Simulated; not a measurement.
# Ag2Ir: one candidate structure

Aim: relax Ag2Ir from this start, marcasite type (Pnnm, No. 58), and see where it ends.

Method: DFT PBE, scalar-relativistic, plane waves, PAW.

**1. The starting structure**

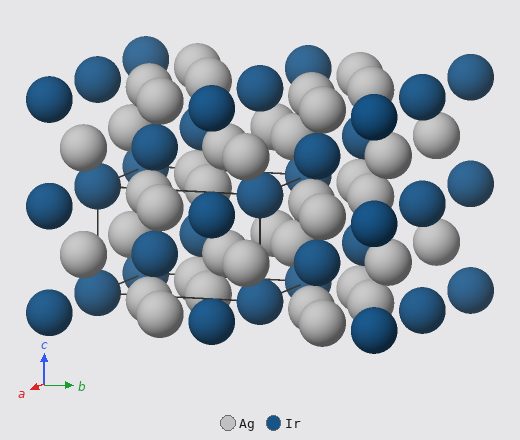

The starting structure, seen slightly off an axis (silver light grey, iridium blue). 2×2×2 cells are drawn. Atoms on the faces are drawn again on the opposite ones.

Structure file:

```cif
data_structure
_symmetry_space_group_name_H-M 'P 1'
_symmetry_Int_Tables_number 1
_cell_length_a 4.6892
_cell_length_b 5.7231
_cell_length_c 3.5727
_cell_angle_alpha 90.000
_cell_angle_beta 90.000
_cell_angle_gamma 90.000
_cell_volume 95.88
loop_
_atom_site_label
_atom_site_type_symbol
_atom_site_fract_x
_atom_site_fract_y
_atom_site_fract_z
_atom_site_occupancy
Ag1 Ag 0.20040 0.37870 0.00000 1
Ag2 Ag 0.79960 0.62130 0.00000 1
Ag3 Ag 0.70040 0.12130 0.50000 1
Ag4 Ag 0.29960 0.87870 0.50000 1
Ir1 Ir 0.00000 0.00000 0.00000 1
Ir2 Ir 0.50000 0.50000 0.50000 1
```

**2. Quick check of gap, pressure and forces**

Contents of input.yaml:

```yaml
crystal:
  lattice:
    - [4.6891553805, 0.0, 0.0]
    - [0.0, 5.7230779546, 0.0]
    - [0.0, 0.0, 3.572730005]
  atoms:
    - { symbol: Ag, position: [0.2004, 0.3787, 0.0] }
    - { symbol: Ag, position: [0.7996, 0.6213, 0.0] }
    - { symbol: Ag, position: [0.7004, 0.1213, 0.5] }
    - { symbol: Ag, position: [0.2996, 0.8787, 0.5] }
    - { symbol: Ir, position: [0.0, 0.0, 0.0] }
    - { symbol: Ir, position: [0.5, 0.5, 0.5] }
basis:
  ecutwfc: 420
kpoints:
  mp_grid: { grid: [4, 4, 6] }
hamiltonian:
  xc: pbe
scf:
  occupations: { method: gaussian, width: 0.1 }
  lower_state_search: "off"
output:
  forces: true
  stress: true
  eigenvalues: true
```

On the command line:

```sh
$ dft run input.yaml --threads 1 --pin off --max-ram 2560MiB --backend cpu --events-out ev --progress --plain --runs-dir out
```

What it wrote, shortened:

```text
[...]
SCF converged after 7 iterations
Free energy (F): -54220.488213 eV
[...]
E sigma→0 (E₀):  -54220.475689 eV
Entropy (-TS):   -0.025046 eV (-4.174 meV/atom)
Fermi energy:    19.734133 eV
[...]
--- Forces (eV/Å), atoms counted from 1 ---
  atom   1  Ag     0.49552735    -1.15167252     0.00000000
  atom   2  Ag    -0.49552735     1.15167252     0.00000000
  atom   3  Ag     0.49552735     1.15167252     0.00000000
  atom   4  Ag    -0.49552735    -1.15167252     0.00000000
  atom   5  Ir     0.00000000     0.00000000     0.00000000
  atom   6  Ir     0.00000000     0.00000000     0.00000000
[...]
--- Stress (GPa, compression-positive) ---
       64.888058       0.000000       0.000000
        0.000000      65.242674       0.000000
        0.000000       0.000000      55.404489
  P = ⅓ Tr σ = 61.8451 GPa (618.451 kbar)
--- Band table (eV; the first three rows and the last of 36) ---
[...]
```

Wall time 5.2 s (1 thread of INTEL XEON PLATINUM 8581C at 2.30GHz (Emerald Rapids), shared host); peak memory 0.52 GiB.

The probe gives pressure 61.8 GPa, largest force 1.25 eV/Å, gap on this mesh none (metal). Stress or forces are large, so a loose relaxation on a coarse mesh comes first.

**3. A loose first relaxation**

input.yaml, as its differences from that of step 2:

```diff
@@ -25 +25,6 @@
   eigenvalues: true
+relax:
+  adjacent_minimum: "off"
+  f_tol: 0.04
+  max_steps: 70
+  cell: { stress_tol: 0.4 }
```

On the command line:

```sh
$ dft run input.yaml --threads 1 --pin off --max-ram 2560MiB --backend cpu --events-out ev --progress --plain --runs-dir out
```

What it wrote:

```text
Warning: RAYON_NUM_THREADS=1 ignored (pool sized by the plan → 1); use --threads N
Engine: dft, x86_64-unknown-linux-gnu
Pseudopotentials: kind: paw
Pseudopotential: Ag, paw, valence charge 19, recommended cutoff 420 eV (normal), Ag.paw
Pseudopotential: Ir, paw, valence charge 17, recommended cutoff 420 eV (normal), Ir.paw
Functional definition: PBE
  parameter kappa = 0.804
  parameter beta = 0.06672455060314922
  exchange = pbe_x(kappa = kappa, mu = beta*pi^2/3)
  correlation = pbe_c(beta = beta)
Crystal: 6 atoms, lattice volume = 95.879 Å³
Basis set: ecut = 420 eV, 1859 PW (Γ), exchange–correlation on 64×80×48 points (8 copies of the dense FFT grid, shifted against one another)
Bands: 66, of which v1, the nominal top of the filled ones, is band 55 counted from 1 (54 counted from 0)
Symmetry: 8 space group operations
Space group: Pnnm (ITA 58), of the structure as read, at distance tolerance 4.6e-5 Å
k-points: 36 of 96
Non-local potential: Ag, projectors of the file, l = 0: 3, l = 1: 2, l = 2: 2, l = 3: 1
Non-local potential: Ir, projectors of the file, l = 0: 3, l = 1: 2, l = 2: 2, l = 3: 1
PAW form: soft (Blöchl's): semilocal exchange-correlation on the pseudo side does not see the compensation charge
PAW one-centre angular grid: Ag, 590 points (default); XC on 64 Gauss nodes
PAW one-centre angular grid: Ir, 590 points (default); XC on 64 Gauss nodes
Initial density: superposition of atomic densities (neutral atoms: chi_scale 0, normalization atom), corrected by the library's trained network
Initial wavefunctions: pseudopotential atomic-orbital guess
Functional: x = pbe(κ = 0.804, μ = 0.2195149727645171), c = pbe(β = 0.06672455060314922)
SCF iter   1: F=—  HF=-54220.500580 eV  |F-HF|=—  |Δ(HF+E_count)|=         —  Δρ=1.10e-2  dr2=4.18e-2  ethr=1.77e-3  ⟨swp⟩=5.3  Hψ=7661  notcnv=0  defer=69
preconditioner: auto → Kerker (q_TF=auto, 2.791 Å⁻¹)  [metal: Δε(μ)=0.043 eV  Ē_g=9.800 eV  σ=0.100 eV  W_gap=0.23  n_scr=34 (ndim 8)  ℏωp=29.9 eV  f_vac=0.000  D(μ)=4.61/eV (n_scr^D=42)]
SCF iter   2: F=—  HF=-54220.492628 eV  |F-HF|=—  |Δ(HF+E_count)|=   7.95e-3  Δρ=5.61e-3  dr2=1.22e-2  ethr=3.80e-5  ⟨swp⟩=2.1  Hψ=3053  notcnv=0  defer=75
SCF iter   3: F=—  HF=-54220.488368 eV  |F-HF|=—  |Δ(HF+E_count)|=   4.26e-3  Δρ=7.45e-4  dr2=4.85e-4  ethr=1.11e-5  ⟨swp⟩=2.6  Hψ=4136  notcnv=0  defer=75
SCF iter   4: F=—  HF=-54220.488318 eV  |F-HF|=—  |Δ(HF+E_count)|=   5.04e-5  Δρ=2.29e-4  dr2=5.16e-5  ethr=4.41e-7  ⟨swp⟩=2.4  Hψ=3625  notcnv=0  defer=75
SCF iter   5: F=—  HF=-54220.488213 eV  |F-HF|=—  |Δ(HF+E_count)|=   1.05e-4  Δρ=8.13e-5  dr2=7.43e-6  ethr=4.69e-8  ⟨swp⟩=2.6  Hψ=4360  notcnv=0  defer=75
SCF iter   6: F=—  HF=-54220.488213 eV  |F-HF|=—  |Δ(HF+E_count)|=   2.38e-8  Δρ=2.71e-5  dr2=8.39e-7  ethr=6.75e-9  ⟨swp⟩=2.1  Hψ=3318  notcnv=0  defer=75
SCF iter   7: F=-54220.488213 eV  HF=-54220.488213 eV  |F-HF|=5.60e-9  |Δ(HF+E_count)|=   7.48e-8  Δρ=8.07e-6  dr2=9.28e-8  ethr=9.09e-11  ⟨swp⟩=8.8  Hψ=9258  notcnv=0
SCF 1 converged in 7 iterations: F = -54220.488213 eV  dr2 = 9.28e-8
relax step   1: F+E_penalty+E_count = -54220.48821261 eV  Δ(F+E_penalty+E_count) = +0.000e0 eV  max|allowed force component| = 1.152e0 eV/Å  Δτ_max = 0.0000 Å  P = +61.845 GPa  Ω = 95.879 Å³  (7 SCF iters, dr2 threshold 1.00e-7 eV, accepted)
[... from here on, the SCF cycles and remarks between the steps are left out ...]
relax step   2: F+E_penalty+E_count = -54224.06712712 eV  Δ(F+E_penalty+E_count) = -3.579e0 eV  max|allowed force component| = 5.606e-1 eV/Å  Δτ_max = 0.0189 Å  P = +23.905 GPa  Ω = 109.646 Å³  energy of the carried Pulay correction = -7.276e-3 eV  (7 SCF iters, dr2 threshold 6.00e-7 eV, accepted)
relax step   3: F+E_penalty+E_count = -54225.17622402 eV  Δ(F+E_penalty+E_count) = -1.109e0 eV  max|allowed force component| = 2.946e-1 eV/Å  Δτ_max = 0.0365 Å  P = +8.202 GPa  Ω = 119.774 Å³  energy of the carried Pulay correction = -1.204e-2 eV  (7 SCF iters, dr2 threshold 6.00e-7 eV, accepted)
relax step   4: F+E_penalty+E_count = -54225.48731257 eV  Δ(F+E_penalty+E_count) = -3.111e-1 eV  max|allowed force component| = 1.160e-1 eV/Å  Δτ_max = 0.0557 Å  P = +1.270 GPa  Ω = 125.183 Å³  energy of the carried Pulay correction = -1.441e-2 eV  (7 SCF iters, dr2 threshold 6.00e-7 eV, accepted)
relax step   5: F+E_penalty+E_count = -54225.66034886 eV  Δ(F+E_penalty+E_count) = -1.730e-1 eV  max|allowed force component| = 3.546e-2 eV/Å  Δτ_max = 0.0727 Å  P = -2.650 GPa  Ω = 126.167 Å³  energy of the carried Pulay correction = -1.483e-2 eV  (7 SCF iters, dr2 threshold 6.00e-7 eV, accepted)
relax step   6: F+E_penalty+E_count = -54225.90753204 eV  Δ(F+E_penalty+E_count) = -2.472e-1 eV  max|allowed force component| = 1.891e-1 eV/Å  Δτ_max = 0.0505 Å  P = -3.705 GPa  Ω = 123.547 Å³  energy of the carried Pulay correction = -1.371e-2 eV  (6 SCF iters, dr2 threshold 6.00e-7 eV, accepted)
relax step   7: F+E_penalty+E_count = -54226.26026393 eV  Δ(F+E_penalty+E_count) = -3.527e-1 eV  max|allowed force component| = 2.721e-1 eV/Å  Δτ_max = 0.0468 Å  P = -4.503 GPa  Ω = 120.111 Å³  energy of the carried Pulay correction = -1.219e-2 eV  (6 SCF iters, dr2 threshold 6.00e-7 eV, accepted)
relax step   8: F+E_penalty+E_count = -54226.68674093 eV  Δ(F+E_penalty+E_count) = -4.265e-1 eV  max|allowed force component| = 2.831e-1 eV/Å  Δτ_max = 0.0447 Å  P = -4.982 GPa  Ω = 116.252 Å³  energy of the carried Pulay correction = -1.044e-2 eV  (6 SCF iters, dr2 threshold 6.00e-7 eV, accepted)
relax step   9: F+E_penalty+E_count = -54227.08953065 eV  Δ(F+E_penalty+E_count) = -4.028e-1 eV  max|allowed force component| = 4.136e-1 eV/Å  Δτ_max = 0.0444 Å  P = -5.065 GPa  Ω = 112.232 Å³  energy of the carried Pulay correction = -8.537e-3 eV  (7 SCF iters, dr2 threshold 6.00e-7 eV, accepted)
relax step  10: F+E_penalty+E_count = -54227.34926036 eV  Δ(F+E_penalty+E_count) = -2.597e-1 eV  max|allowed force component| = 3.067e-1 eV/Å  Δτ_max = 0.0464 Å  P = +1.024 GPa  Ω = 106.318 Å³  energy of the carried Pulay correction = -5.608e-3 eV  (6 SCF iters, dr2 threshold 6.00e-7 eV, accepted)
relax step  11: F+E_penalty+E_count = -54227.41093426 eV  Δ(F+E_penalty+E_count) = -6.167e-2 eV  max|allowed force component| = 1.566e-1 eV/Å  Δτ_max = 0.0575 Å  P = +0.210 GPa  Ω = 105.332 Å³  energy of the carried Pulay correction = -5.103e-3 eV  (6 SCF iters, dr2 threshold 6.00e-7 eV, accepted)
relax step  12: F+E_penalty+E_count = -54227.41937229 eV  Δ(F+E_penalty+E_count) = -8.438e-3 eV  max|allowed force component| = 9.700e-2 eV/Å  Δτ_max = 0.0300 Å  P = +0.958 GPa  Ω = 104.540 Å³  energy of the carried Pulay correction = -4.694e-3 eV  (6 SCF iters, dr2 threshold 6.00e-7 eV, accepted)
relax step  13: F+E_penalty+E_count = -54227.31355260 eV  Δ(F+E_penalty+E_count) = +1.058e-1 eV  max|allowed force component| = 4.748e-2 eV/Å  Δτ_max = 0.1342 Å  P = -8.341 GPa  Ω = 103.829 Å³  energy of the carried Pulay correction = -4.324e-3 eV  (6 SCF iters, dr2 threshold 6.00e-7 eV, rejected (line search))
relax step  14: F+E_penalty+E_count = -54227.42644904 eV  Δ(F+E_penalty+E_count) = -7.077e-3 eV  max|allowed force component| = 1.984e-2 eV/Å  Δτ_max = 0.0419 Å  P = -0.592 GPa  Ω = 103.927 Å³  energy of the carried Pulay correction = -4.375e-3 eV  (8 SCF iters, accepted)
relax step  15: F+E_penalty+E_count = -54227.43194105 eV  Δ(F+E_penalty+E_count) = -5.492e-3 eV  max|allowed force component| = 2.988e-2 eV/Å  Δτ_max = 0.0351 Å  P = -1.111 GPa  Ω = 102.792 Å³  energy of the carried Pulay correction = -3.779e-3 eV  (6 SCF iters, dr2 threshold 6.00e-7 eV, accepted)
relax step  16: F+E_penalty+E_count = -54227.45568515 eV  Δ(F+E_penalty+E_count) = -2.374e-2 eV  max|allowed force component| = 9.630e-2 eV/Å  Δτ_max = 0.0709 Å  P = -2.249 GPa  Ω = 100.759 Å³  energy of the carried Pulay correction = -2.696e-3 eV  (6 SCF iters, dr2 threshold 6.00e-7 eV, accepted)
relax step  17: F+E_penalty+E_count = -54227.50409277 eV  Δ(F+E_penalty+E_count) = -4.841e-2 eV  max|allowed force component| = 2.651e-1 eV/Å  Δτ_max = 0.1025 Å  P = -3.987 GPa  Ω = 97.660 Å³  energy of the carried Pulay correction = -9.991e-4 eV  (6 SCF iters, dr2 threshold 6.00e-7 eV, accepted)
relax step  18: F+E_penalty+E_count = -54227.62219081 eV  Δ(F+E_penalty+E_count) = -1.181e-1 eV  max|allowed force component| = 3.042e-1 eV/Å  Δτ_max = 0.1371 Å  P = -0.485 GPa  Ω = 93.428 Å³  energy of the carried Pulay correction = +1.406e-3 eV  (6 SCF iters, dr2 threshold 6.00e-7 eV, accepted)
relax step  19: F+E_penalty+E_count = -54227.12522967 eV  Δ(F+E_penalty+E_count) = +4.970e-1 eV  max|allowed force component| = 2.441e0 eV/Å  Δτ_max = 0.0600 Å  P = +12.862 GPa  Ω = 93.207 Å³  energy of the carried Pulay correction = +1.535e-3 eV  (6 SCF iters, dr2 threshold 6.00e-7 eV, rejected (line search))
relax step  20: F+E_penalty+E_count = -54227.71414184 eV  Δ(F+E_penalty+E_count) = -9.195e-2 eV  max|allowed force component| = 1.636e-1 eV/Å  Δτ_max = 0.0983 Å  P = +1.270 GPa  Ω = 93.244 Å³  energy of the carried Pulay correction = +1.513e-3 eV  (8 SCF iters, accepted)
relax step  21: F+E_penalty+E_count = -54227.71129261 eV  Δ(F+E_penalty+E_count) = +2.849e-3 eV  max|allowed force component| = 3.055e-2 eV/Å  Δτ_max = 0.0978 Å  P = +2.041 GPa  Ω = 92.129 Å³  energy of the carried Pulay correction = +2.167e-3 eV  (6 SCF iters, dr2 threshold 6.00e-7 eV, rejected (line search))
relax step  22: F+E_penalty+E_count = -54227.72969779 eV  Δ(F+E_penalty+E_count) = -1.556e-2 eV  max|allowed force component| = 3.961e-2 eV/Å  Δτ_max = 0.0476 Å  P = -0.584 GPa  Ω = 93.859 Å³  energy of the carried Pulay correction = +1.156e-3 eV  (8 SCF iters, accepted)
relax step  23: F+E_penalty+E_count = -54227.73308990 eV  Δ(F+E_penalty+E_count) = -3.392e-3 eV  max|allowed force component| = 4.100e-3 eV/Å  Δτ_max = 0.0300 Å  P = -0.060 GPa  Ω = 93.564 Å³  energy of the carried Pulay correction = +1.327e-3 eV  (6 SCF iters, dr2 threshold 6.00e-7 eV, accepted)
relax step  24: F+E_penalty+E_count = -54228.99477331 eV  Δ(F+E_penalty+E_count) = -1.262e0 eV  max|allowed force component| = 1.070e-1 eV/Å  Δτ_max = 0.0000 Å  P = +14.648 GPa  Ω = 93.564 Å³  stress off target by 4.11e1 GPa  SCF on the basis re-selected at this cell (its energy is not comparable with the rows above)  (7 SCF iters)
relax step  25: F+E_penalty+E_count = -54229.29565352 eV  Δ(F+E_penalty+E_count) = -3.009e-1 eV  max|allowed force component| = 1.022e-2 eV/Å  Δτ_max = 0.0037 Å  P = +11.567 GPa  Ω = 94.517 Å³  energy of the carried Pulay correction = -5.356e-4 eV  (6 SCF iters, dr2 threshold 6.00e-7 eV, accepted)
relax step  26: F+E_penalty+E_count = -54229.63390008 eV  Δ(F+E_penalty+E_count) = -3.382e-1 eV  max|allowed force component| = 2.982e-2 eV/Å  Δτ_max = 0.0007 Å  P = +8.081 GPa  Ω = 95.701 Å³  energy of the carried Pulay correction = -1.227e-3 eV  (6 SCF iters, dr2 threshold 6.00e-7 eV, accepted)
relax step  27: F+E_penalty+E_count = -54229.95269890 eV  Δ(F+E_penalty+E_count) = -3.188e-1 eV  max|allowed force component| = 1.167e-2 eV/Å  Δτ_max = 0.0027 Å  P = +4.370 GPa  Ω = 97.168 Å³  energy of the carried Pulay correction = -2.120e-3 eV  (6 SCF iters, dr2 threshold 6.00e-7 eV, accepted)
relax step  28: F+E_penalty+E_count = -54230.11726527 eV  Δ(F+E_penalty+E_count) = -1.646e-1 eV  max|allowed force component| = 4.627e-2 eV/Å  Δτ_max = 0.0012 Å  P = +0.749 GPa  Ω = 98.932 Å³  energy of the carried Pulay correction = -3.183e-3 eV  (6 SCF iters, dr2 threshold 6.00e-7 eV, accepted)
relax step  29: F+E_penalty+E_count = -54230.14092443 eV  Δ(F+E_penalty+E_count) = -2.366e-2 eV  max|allowed force component| = 3.989e-3 eV/Å  Δτ_max = 0.0041 Å  P = -0.131 GPa  Ω = 99.355 Å³  energy of the carried Pulay correction = -3.532e-3 eV  (6 SCF iters, dr2 threshold 6.00e-7 eV, accepted)
relax step  30: F+E_penalty+E_count = -54230.15194106 eV  Δ(F+E_penalty+E_count) = -1.102e-2 eV  max|allowed force component| = 4.029e-3 eV/Å  Δτ_max = 0.0000 Å  P = +0.133 GPa  Ω = 99.355 Å³  stress off target by 6.99e-1 GPa  SCF on the basis re-selected at this cell (its energy is not comparable with the rows above)  (6 SCF iters)
relax step  31: F+E_penalty+E_count = -54230.15350369 eV  Δ(F+E_penalty+E_count) = -1.563e-3 eV  max|allowed force component| = 3.040e-3 eV/Å  Δτ_max = 0.0007 Å  P = +0.098 GPa  Ω = 99.371 Å³  energy of the carried Pulay correction = -2.442e-6 eV  (6 SCF iters, dr2 threshold 6.00e-7 eV, accepted)
relax step  32: F+E_penalty+E_count = -54230.15347324 eV  Δ(F+E_penalty+E_count) = +3.045e-5 eV  max|allowed force component| = 3.033e-3 eV/Å  Δτ_max = 0.0000 Å  P = +0.099 GPa  Ω = 99.371 Å³  stress off target by 1.97e-1 GPa  SCF on the basis re-selected at this cell (its energy is not comparable with the rows above)  (7 SCF iters)
basis re-selected at this cell: Δ(F+E_penalty+E_count) = +3.045e-5 eV, ΔP = +0.000 GPa vs the last step (what re-selecting the basis moved, of the pressure what is left beyond the Pulay correction that the steps carried, after the strain that the cell walked since its last selection, with what the two solves' SCF thresholds leave and, on support functions, any second-order correction that the steps lacked; it is no measure of the basis error at this ecutwfc). This SCF's stress stands 1.97e-1 GPa from its target on what of the cell is left free (relax.cell.stress_tol is 4.00e-1 GPa) and its largest allowed force component is 3.03e-3 eV/Å (relax.f_tol is 4.00e-2 eV/Å): within both
SCF converged after 7 iterations
Free energy (F): -54230.153473 eV
Harris-Foulkes:  -54230.153473 eV  (|F-HF|=7.28e-12)
Internal energy: -54230.137541 eV  (E = F + TS)
E sigma→0 (E₀):  -54230.145507 eV
Entropy (-TS):   -0.015932 eV (-2.655 meV/atom)
Fermi energy:    18.453415 eV
--- Per-component energies (eV) ---
  E_band       = -1179.410150
  E_kinetic    = 3352.045178
  E_local      = -11171.585831  (includes V_loc(G=0)·N_el)
  E_nonlocal   = 466.949152
  E_hartree    = 4908.499868
  E_xc         = -1273.203931
  E_vxc        = -1536.835791  (∫ρ·V_xc dr)
  E_paw        = -34053.494412  (= ΣΔE_a)
  E_vpaw       = -2106.984007  (= ΣTr[D̂ρ^β])
  E_aug_tail   = 0.001415  (compensation charges beyond the density's cutoff)
  E_ewald      = -16459.348979
  E_smearing   = -0.015932  (= −TS)
  E_closure    = -0.000000  (closes the sum)
  Σ components = -54230.153473   (vs F -54230.153473, Δ=0.00e0)
--- Forces (eV/Å), atoms counted from 1 ---
  atom   1  Ag     0.00005548     0.00303305     0.00000000
  atom   2  Ag    -0.00005548    -0.00303305     0.00000000
  atom   3  Ag     0.00005548    -0.00303305     0.00000000
  atom   4  Ag    -0.00005548     0.00303305     0.00000000
  atom   5  Ir     0.00000000     0.00000000     0.00000000
  atom   6  Ir     0.00000000     0.00000000     0.00000000
  max |Σ_I F_I| component: 5.05e-29 eV/Å
--- Stress (GPa, compression-positive) ---
        0.059677       0.000000       0.000000
        0.000000       0.197313       0.000000
        0.000000       0.000000       0.038628
  P = ⅓ Tr σ = 0.0985 GPa (0.985 kbar)
--- Band table (eV; the first three rows and the last of 36) ---
  k-point 0: bands = ["-73.1021", "-73.0977", "-73.0927", "-73.0886", "-72.8031", "-72.8028", "-36.5985", "-36.5926", "-36.5861", "-36.5584", "-36.5308", "-36.5283", "-36.5254", "-36.5225", "-36.5212", "-36.5050", "-36.5036", "-36.5008", "-29.6425", "-29.6424", "-29.5999", "-29.5987", "-29.5974", "-29.5971", "10.5120", "12.1012", "12.3900", "12.7416", "12.7737", "12.7777", "13.0332", "13.5779", "13.7460", "13.9233", "14.0284", "14.1103", "14.2056", "14.4297", "14.7707", "14.7798", "14.9810", "15.0625", "15.2953", "15.3076", "15.4258", "15.5099", "15.6242", "15.7469", "15.9972", "16.1296", "16.2913", "17.9457", "18.1507", "18.7520", "18.9294", "19.0011", "19.0193", "19.7829", "22.2705", "23.0486", "24.2448", "25.3688", "25.5208", "25.7515", "26.6786", "29.5669"]
[... 3 lines left out ...]
--- Relaxed structure (29 steps of the walk, 26 accepted, 3 SCFs on fresh bases) ---
  F+E_penalty+E_count = -54230.15347324 eV   max|allowed force component| = 3.033e-3 eV/Å   (the final SCF, on the basis selected at the relaxed cell)
  cell:  # Å, volume = 99.3714 Å³
    - [4.272118233252229, 0.0, 0.0]
    - [0.0, 8.643765494009177, 0.0]
    - [0.0, 0.0, 2.6910090296156026]
  atoms:
    - { symbol: Ag, position: [-4.156253567038142e-6, 0.3364001491678541, 0.0] }
    - { symbol: Ag, position: [1.000004156253567, 0.6635998508321456, 0.0] }
    - { symbol: Ag, position: [0.4999958437464328, 0.16359985083214576, 0.49999999999999994] }
    - { symbol: Ag, position: [0.5000041562535668, 0.8364001491678542, 0.49999999999999994] }
    - { symbol: Ir, position: [2.1271762561647193e-18, -3.869979499868826e-34, 0.0] }
    - { symbol: Ir, position: [0.5, 0.49999999999999994, 0.49999999999999994] }
```

Wall time 3.1 min (1 thread of INTEL XEON PLATINUM 8581C at 2.30GHz (Emerald Rapids), shared host); peak memory 0.55 GiB.

Step by step:

```csv
step,E - E(step 1) (eV/cell),largest force component (eV/Å),pressure (GPa),volume (Å³)
1,0.0000,1.1517,61.85,95.88
2,-3.5789,0.5606,23.90,109.65
3,-4.6880,0.2946,8.20,119.77
4,-4.9991,0.1160,1.27,125.18
5,-5.1721,0.0355,-2.65,126.17
6,-5.4193,0.1891,-3.71,123.55
7,-5.7721,0.2721,-4.50,120.11
8,-6.1985,0.2831,-4.98,116.25
9,-6.6013,0.4136,-5.07,112.23
10,-6.8610,0.3067,1.02,106.32
11,-6.9227,0.1566,0.21,105.33
12,-6.9312,0.0970,0.96,104.54
13,-6.8253,0.0475,-8.34,103.83
14,-6.9382,0.0198,-0.59,103.93
15,-6.9437,0.0299,-1.11,102.79
16,-6.9675,0.0963,-2.25,100.76
17,-7.0159,0.2651,-3.99,97.66
18,-7.1340,0.3042,-0.48,93.43
19,-6.6370,2.4412,12.86,93.21
20,-7.2259,0.1636,1.27,93.24
21,-7.2231,0.0306,2.04,92.13
22,-7.2415,0.0396,-0.58,93.86
23,-7.2449,0.0041,-0.06,93.56
24,-8.5066,0.1070,14.65,93.56
25,-8.8074,0.0102,11.57,94.52
26,-9.1457,0.0298,8.08,95.70
27,-9.4645,0.0117,4.37,97.17
28,-9.6291,0.0463,0.75,98.93
29,-9.6527,0.0040,-0.13,99.36
30,-9.6637,0.0040,0.13,99.36
31,-9.6653,0.0030,0.10,99.37
32,-9.6653,0.0030,0.10,99.37
```

Step 1 is the start. Steps 24, 30, 32 each repeat the geometry before them on a plane-wave basis chosen anew, so the energy can jump there without any move. Steps 13, 19, 21 were tried and not accepted.

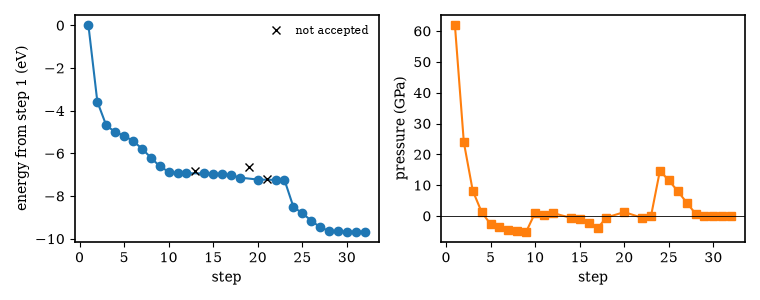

Energy and pressure along the relaxation.

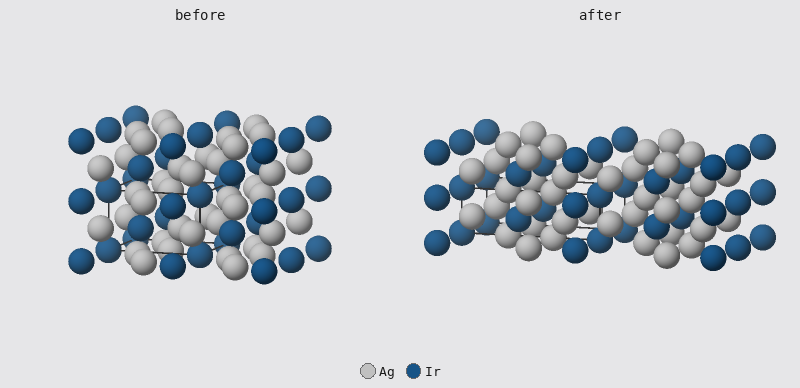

The structure before (left) and after (right) the relaxation, drawn at the same scale.

|  | before | after | change |
| --- | --- | --- | --- |
| a (Å) | 4.689 | 4.272 | -8.9 % |
| b (Å) | 5.723 | 8.644 | +51.0 % |
| c (Å) | 3.573 | 2.691 | -24.7 % |
| volume (Å³/atom) | 15.98 | 16.56 | +3.6 % |
| shortest distance (Å) | 2.337 | 2.691 | +15.2 % |
| space group (0.01 Å) | Pnnm | Immm | changed |

[end of part 1 of 2]
